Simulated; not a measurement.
A small benchmark: atomisation enthalpy at 298 K

10 molecules; the atomisation enthalpy at 298 K in kJ/mol, computed less measured. Shapes, held fixed at every level: PBE0-D4/def2-TZVP. Flexible molecules stand in one conformer, not always the lowest. Thermal terms are harmonic and unscaled (PBE0-D4/def2-TZVP); the spin-orbit lowering of the free atoms is taken from their spectra. Programs: an electronic-structure code. Measured values: Active Thermochemical Tables, CRC Handbook of Chemistry and Physics, NIST-JANAF tables.

Levels: A = HF/def2-TZVPP; B = SPW92/def2-TZVPP; C = CCSD(T)/def2-SVP.

```
                         molecule  from tabulated heats      A     B     C
               N2H (SMILES [N]=N)                   913   -500  +227  -101
         SbBr3 (antimony bromide)                   792   -383  +212  -162
                   GeH4 (germane)                  1153   -280  +142   -39
           C3H2N2 (malononitrile)                  3266  -1142  +576  -170
P4S3 (tetraphosphorus trisulfide)                  2248  -1250  +554  -579
         C4H8O2 (SMILES CC1OCCO1)                  5462  -1609  +908  -263
 C4H9Br (2-bromo-2-methylpropane)                  5074  -1320  +706  -211
           C4H10S (1-butanethiol)                  5412  -1411  +754  -239
         C4H10S (diethyl sulfide)                  5408  -1421  +754  -252
     C6H10 (1-methylcyclopentene)                  6485  -1665  +932  -244
```

Task: Which level does best on this set, which worst, and which err to one side?

Result: 
```tsv
level	kind	mean error	mean absolute error	worst case
HF/def2-TZVPP	Hartree–Fock	-1098.1	1098.1	C6H10
SPW92/def2-TZVPP	LDA	+576.5	576.5	C6H10
CCSD(T)/def2-SVP	coupled cluster or CI	-226.0	226.0	P4S3
```

On this set CCSD(T)/def2-SVP has the smallest mean absolute error and HF/def2-TZVPP the largest. HF/def2-TZVPP is too low in 10 of 10; SPW92/def2-TZVPP is too high in 10 of 10; CCSD(T)/def2-SVP is too low in 10 of 10. The heats of SbBr3, C4H9Br come from older tables and can be uncertain by 10 kJ/mol or more. The molecules' own spin-orbit binding is left out, so errors for heavy halides read too negative. The tabulated value of P4S3 is in doubt (older tables, estimates, or at odds with other calculations) and kept here. Over the 9 molecules whose values aren't doubted the mean absolute errors are A 1081.2; B 579.0; C 186.8. For HF/def2-TZVPP and SPW92/def2-TZVPP the error grows with the size of the molecule. Hartree–Fock lacks correlation and underbinds. Correlated wave functions converge slowly with the basis. T1 is large for P4S3 (0.022), so single-reference values are less sure there. Spin contamination: N2H (⟨S²⟩ up to 0.85). Open shells run unrestricted. For atoms past krypton def2 sets carry core potentials with scalar relativity. Relativity is left out for Br, Ge. Outer-core shells of Br, Ge, Sb are correlated, in sets that cover them unevenly. The set is small.

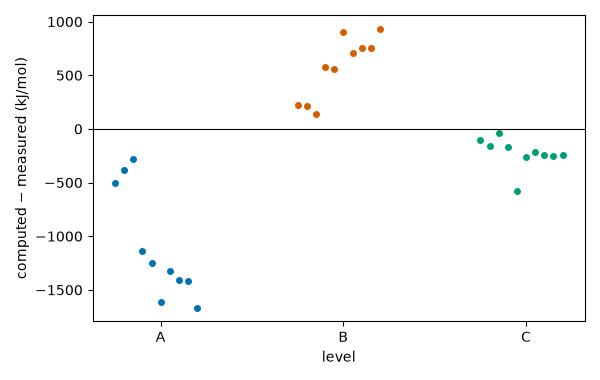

Errors of each level, one point a molecule.

Cost: 40 timed runs behind this (inputs of 3 to 16 atoms) took 0.4 s to 18 min of wall time each (median 6.5 s), on 2 to 4 threads of various AMD EPYC, Arm Neoverse and Intel Xeon processors (where recorded), plus one NVIDIA H100 GPU for 16 of the runs. For example: CCSD(T)/def2-SVP single point (10 runs), 0.55 to 13 s each on 2 to 4 threads, plus one NVIDIA H100 GPU for 4 of the runs; CCSD(T)/def2-TZVPP single point (10 runs), 2.6 s to 18 min each on 2 to 4 threads, plus one NVIDIA H100 GPU for 4 of the runs; PBE0-D4/def2-TZVP vibrational analysis (10 runs), 7 s to 4.7 min each on 2 to 4 threads, plus one NVIDIA H100 GPU for 4 of the runs. Launch command of the longest: `dft run in.yaml --threads 4 --pin off --events-out ev --progress --plain --max-ram 10444MiB`. This isn't a like-for-like benchmark. Some hosts and some GPUs were shared with other jobs. The program was a development build.
